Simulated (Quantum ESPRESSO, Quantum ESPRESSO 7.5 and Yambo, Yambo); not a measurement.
**MoS2 (2H monolayer): Bethe-Salpeter spectra with Yambo**

Aim: the absorption spectrum of MoS2 (2H monolayer) with electron-hole interaction, and what each part of the kernel does.

Method: PBE and many-body steps on it, plane waves, in Quantum ESPRESSO 7.5 and Yambo 5.3.0.

**1. The starting structure**

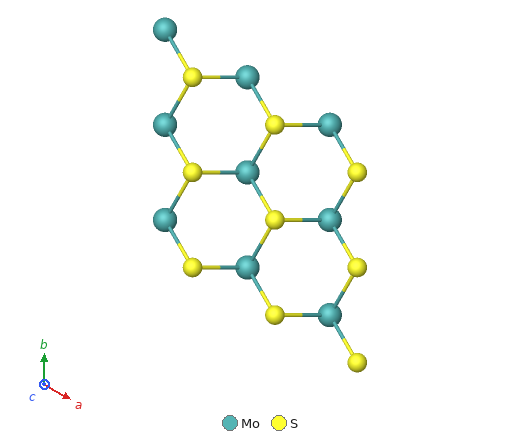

The starting structure, seen from above (molybdenum teal, sulfur yellow). 3×3×1 cells are drawn.

The cell holds 3 atoms: 1 Mo and 2 S. Its edges and angles: a = 3.185 Å, b = 3.185 Å, c = 16.000 Å, α = 90.0°, β = 90.0°, γ = 120.0°. Vacuum lies along c.

As a file:

```cif
data_structure
_symmetry_space_group_name_H-M 'P 1'
_symmetry_Int_Tables_number 1
_cell_length_a 3.1852
_cell_length_b 3.1852
_cell_length_c 16.0000
_cell_angle_alpha 90.000
_cell_angle_beta 90.000
_cell_angle_gamma 120.000
_cell_volume 140.58
loop_
_atom_site_label
_atom_site_type_symbol
_atom_site_fract_x
_atom_site_fract_y
_atom_site_fract_z
_atom_site_occupancy
Mo1 Mo 0.33333 0.66667 0.50000 1
S2 S 0.66667 0.33333 0.59769 1
S3 S 0.66667 0.33333 0.40231 1
```

The structure was relaxed with PBE. The runs that relaxed it are not among those shown.

**2. Empty states on the mesh, 6×6×1 mesh, 79 bands**

This step: Quantum ESPRESSO 7.5; DFT, PBE, plane waves, norm-conserving pseudopotentials.

The sums over transitions need many empty states on a uniform mesh; this step solves for them.

File pw.in:

```
&control
  calculation = 'nscf'
  prefix = 'x'
  outdir = 'o'
  pseudo_dir = 'pseudo'
/
&system
  ibrav = 0
  nat = 3
  ntyp = 2
  ecutwfc = 72.0
  nbnd = 79
  force_symmorphic = .true.
/
&electrons
  conv_thr = 1e-9
  electron_maxstep = 80
  diago_full_acc = .true.
  diago_thr_init = 5e-6
/
ATOMIC_SPECIES
  Mo 95.95 Mo.upf
  S 32.06 S.upf
CELL_PARAMETERS angstrom
  3.1851871491 0.0000000002 0.0000000000
  -1.5925935747 2.7584529868 0.0000000000
  0.0000000000 0.0000000000 16.0000000000
ATOMIC_POSITIONS crystal
  Mo 0.3333333333 0.6666666667 0.5000000000
  S 0.6666666667 0.3333333333 0.5976878827
  S 0.6666666667 0.3333333333 0.4023121173
K_POINTS automatic
  6 6 1 0 0 0
```

Command:

```console
OMP_NUM_THREADS=1 mpirun -n 8 pw.x -nk 4 -in pw.in > pw.out
```

The log of the run:

```text
Program PWSCF v.7.5 starts

     This program is part of the open-source Quantum ESPRESSO suite
     for quantum simulation of materials; please cite
         "P. Giannozzi et al., J. Phys.:Condens. Matter 21 395502 (2009);
         "P. Giannozzi et al., J. Phys.:Condens. Matter 29 465901 (2017);
         "P. Giannozzi et al., J. Chem. Phys. 152 154105 (2020);
     in publications or presentations arising from this work. More details at

     Atomic positions and unit cell read from directory:
     o/x.save/

     Message from routine setup:
[...]
26.1224  26.7360  26.7833  27.2192  27.3668  28.0212  28.6856  28.8617
    28.9901  29.3730  30.0102  30.6119  30.8733  30.8796  32.0416  32.0980
    32.1940  33.4459  33.6151  34.0432  34.1955  34.2871  34.7036

          k = 0.0000-0.5774 0.0000 (  9802 PWs)   bands (ev):

     [... further k-points ...]

     highest occupied, lowest unoccupied level (ev):     0.2653    1.9226

     XML data file, pseudopotentials, collected wavefunctions

=------------------------------------------------------------------------------=
   JOB DONE.
=------------------------------------------------------------------------------=
```

Elapsed: 14 s, on 8 MPI ranks of Arm Neoverse V1, shared host; peak memory 0.69 GiB.

This step gave:

| Quantity | Value |
| --- | --- |
| gap | 1.657 eV |
| k of the valence top | 0, 0, 0 |
| k of the conduction bottom | 0.3333, 0.3333, 0 |
| least direct gap | 1.676 eV |
| k points computed | 7 |
| lowest point of the top converged band, above the valence top | 32.21 eV |

On this mesh the gap is 1.657 eV.

The density comes from a self-consistent run that is not shown.

**3. Conversion and set-up**

This step: Yambo 5.3.0; conversion and set-up on PBE, plane waves, norm-conserving pseudopotentials.

The states are converted to the many-body program's format and the q mesh is built.

Command:

```console
(cd o/x.save; p2y > p2y.log; mv SAVE ../..); yambo > setup.log
```

The log of the run:

```text
 Yambo, version 5.3.0

 [02] CORE Variables Setup
 =========================

  [02.01] Unit cells
  ==================

  Cell kind             :  HCP
  Atoms in the cell     :  Mo  S
  number of Mo atoms    :  1
  number of S  atoms    :  2

  List of atomic masses
  Mass of Mo    :  95.95000
  Mass of S     :  32.06000

  List of atomic coordinates    : [cc]
  Mo1       : -0.48993E-09   3.4751       15.118      order 1
  S1       :   3.00957   1.73757  18.07146  order 2
  S2       :   3.00957   1.73757  12.16416  order 3

[...]
BZ  Q-points                                      :   36

 K/Q-points units:
 rlu = crystal or reduced units; cc = cartesian coordinates; iku = interal k-units

 Q [1]          [rlu]:  0.000000  0.000000  0.000000
 Q [2]          [rlu]: -0.13403E-16  0.16667       0.0000
 Q [3]          [rlu]: -0.26805E-16  0.33333       0.0000
 Q [4]          [rlu]:  0.40208E-16 -0.50000       0.0000
 Q [5]          [rlu]:  0.166667  0.166667  0.000000
 Q [6]          [rlu]:  0.166667  0.333333  0.000000
 Q [7]          [rlu]:  0.333333  0.333333  0.000000

  [03.01] X indexes
  =================

   [03.01.01] Sigma indexes
   ========================

 [06] Game Over & Game summary
```

**4. Screening and self-energy, 6×6×1 mesh, 79 bands, screening to 108.8 eV**

Now the one-shot GW correction: screening in the RPA, then the self-energy of the levels asked for.

This step: G0W0 on PBE, plane waves, norm-conserving pseudopotentials.

File gw1.in:

```
HF_and_locXC
gw0
dyson
ppa
em1d
rim_cut
rim_w
RandQpts= 3000000
RandGvec= 100 RL
CUTGeo= "slab z"
RandGvecW= 9 RL
EXXRLvcs= 72 Ry
VXCRLvcs= 288 Ry
Chimod= "HARTREE"
% BndsRnXp
 1 | 79 |
%
NGsBlkXp= 8 Ry
% LongDrXp
 1 | 1 | 0 |
%
% GbndRnge
 1 | 79 |
%
DysSolver= "n"
ExtendOut
PPAPntXp= 27.21138 eV
% QPkrange
 1 | 1 | 12 | 15 |
 7 | 7 | 12 | 15 |
%
```

Command:

```console
OMP_NUM_THREADS=2 mpirun -n 4 yambo -F gw1.in -J gw1 -C gw1 > gw1.log
```

The log of the run:

```text
 Yambo, version 5.3.0

 [02] CORE Variables Setup
 =========================

  [... cell, symmetries and grids as in the set-up ...]

  [02.05] Energies & Occupations
  ==============================

  [X] === General ===
  [X] Electronic Temperature                        :  0.000000  0.000000 [eV K]
  [X] Bosonic    Temperature                        :  0.000000  0.000000 [eV K]
  [X] Finite Temperature mode                       : no
  [X] El. density                                   :  0.18495E+24 [cm-3]
[...]
QP @ state[ 1 ] b range                          :  12  15
  QP @ state[ 2 ] K range                          :   7   7
  QP @ state[ 2 ] b range                          :  12  15
  GF energies kind                                 : Perdew, Burke & Ernzerhof(X)+Perdew, Burke & Ernzerhof(C)
  GF WF`s kind                                     : Perdew, Burke & Ernzerhof(X)+Perdew, Burke & Ernzerhof(C)
  Xs energies kind                                 : Perdew, Burke & Ernzerhof(X)+Perdew, Burke & Ernzerhof(C)
  Xs WF`s kind                                     : Perdew, Burke & Ernzerhof(X)+Perdew, Burke & Ernzerhof(C)

 [14] Game Over & Game summary
```

Numbers from this step:

| Quantity | Value |
| --- | --- |
| G0W0 gap on the points computed | 2.603 eV |
| starting gap on the mesh | 1.657 eV |
| k of the valence top | 0.3333, 0.3333, 0 |
| k of the conduction bottom | 0.3333, 0.3333, 0 |
| least direct G0W0 gap on the computed points | 2.603 eV |

The gap on the mesh goes from 1.66 eV to 2.60 eV, a correction of +0.95 eV.

The gap opens by 0.946 eV; the next steps shift the empty bands rigidly by 0.927 eV, the correction at the start's least direct gap.

**5. Empty states on the mesh, 6×6×1 mesh, 29 bands**

This step: Quantum ESPRESSO 7.5; DFT, PBE, plane waves, norm-conserving pseudopotentials.

Changes to pw.in since step 2:

```diff
@@ -11,3 +11,3 @@
   ecutwfc = 72.0
-  nbnd = 79
+  nbnd = 29
   force_symmorphic = .true.
```

Command:

```console
OMP_NUM_THREADS=1 mpirun -n 8 pw.x -nk 4 -in pw.in > pw.out
```

The log of the run:

```text
[banner, memory and clock lines left out]
Program PWSCF v.7.5 starts

     Atomic positions and unit cell read from directory:
     o/x.save/

     Message from routine setup:
     using ibrav=0 with symmetry is DISCOURAGED, use correct ibrav instead

     bravais-lattice index     =            0
     lattice parameter (alat)  =       6.0191  a.u.
     unit-cell volume          =     948.6743 (a.u.)^3
     number of atoms/cell      =            3
     number of atomic types    =            2
     number of electrons       =        26.00
[...]
11.0147  11.0147  13.0241  13.0241  13.0998

          k =-0.0000 0.1925 0.0000 (  9742 PWs)   bands (ev):

[...]
11.3998  11.6210  12.1925  12.7071  13.2738

          k =-0.0000 0.3849 0.0000 (  9806 PWs)   bands (ev):

[...]
-3.6242  -2.5754  -1.3498  -1.1042  -0.6972   2.4697   2.5972   3.6450
     4.3358   7.4444   7.7817   8.0982   8.8159   8.8417  10.1063  10.7133
    11.9087  12.0821  12.5368  13.0027  14.5307

          k = 0.0000-0.5774 0.0000 (  9802 PWs)   bands (ev):

     [... further k-points ...]

     highest occupied, lowest unoccupied level (ev):     0.2653    1.9226

     XML data file, pseudopotentials, collected wavefunctions
```

It took 4.2 s on 8 MPI ranks; peak memory 0.53 GiB; 30 s of CPU time.

This step gave:

- gap: 1.657 eV
- k of the valence top: 0, 0, 0
- k of the conduction bottom: 0.3333, 0.3333, 0
- least direct gap: 1.676 eV
- k points computed: 7
- lowest point of the top converged band, above the valence top: 12.38 eV

On this mesh the gap is 1.657 eV.

**6. Conversion and set-up**

This step: Yambo 5.3.0; conversion and set-up on PBE, plane waves, norm-conserving pseudopotentials.

Command:

```console
(cd o/x.save; p2y > p2y.log; mv SAVE ../..); yambo > setup.log
```

The log of the run:

```text
 Yambo, version 5.3.0

 [02] CORE Variables Setup
 =========================

  [02.01] Unit cells
  ==================

  Cell kind             :  HCP
  Atoms in the cell     :  Mo  S
  number of Mo atoms    :  1
  number of S  atoms    :  2

  List of atomic masses
  Mass of Mo    :  95.95000
  Mass of S     :  32.06000

  List of atomic coordinates    : [cc]
  Mo1       : -0.48993E-09   3.4751       15.118      order 1
  S1       :   3.00957   1.73757  18.07146  order 2
  S2       :   3.00957   1.73757  12.16416  order 3

[...]
BZ  Q-points                                      :   36

 K/Q-points units:
 rlu = crystal or reduced units; cc = cartesian coordinates; iku = interal k-units

 Q [1]          [rlu]:  0.000000  0.000000  0.000000
 Q [2]          [rlu]: -0.13403E-16  0.16667       0.0000
 Q [3]          [rlu]: -0.26805E-16  0.33333       0.0000
 Q [4]          [rlu]:  0.40208E-16 -0.50000       0.0000
 Q [5]          [rlu]:  0.166667  0.166667  0.000000
 Q [6]          [rlu]:  0.166667  0.333333  0.000000
 Q [7]          [rlu]:  0.333333  0.333333  0.000000

  [03.01] X indexes
  =================

   [03.01.01] Sigma indexes
   ========================

 [06] Game Over & Game summary
```

(Part 1 of 5 ends here.)

[Paths, hosts, dates, memory and timing lines, banners, echoed tables and standing remarks are left out of the program output.]

[Logs are printed without paths, hosts, clocks, repeated set-up lines and the standing remarks that a program may print on its own settings, such as how far it seeks lower states.]

[Runs of the session that timed out or met a known fault of the program may be left out.]

[Hosts, paths, dates, database ids (printed as entryN), source tags and the programs' standing remarks are cut or masked in the printed files.]
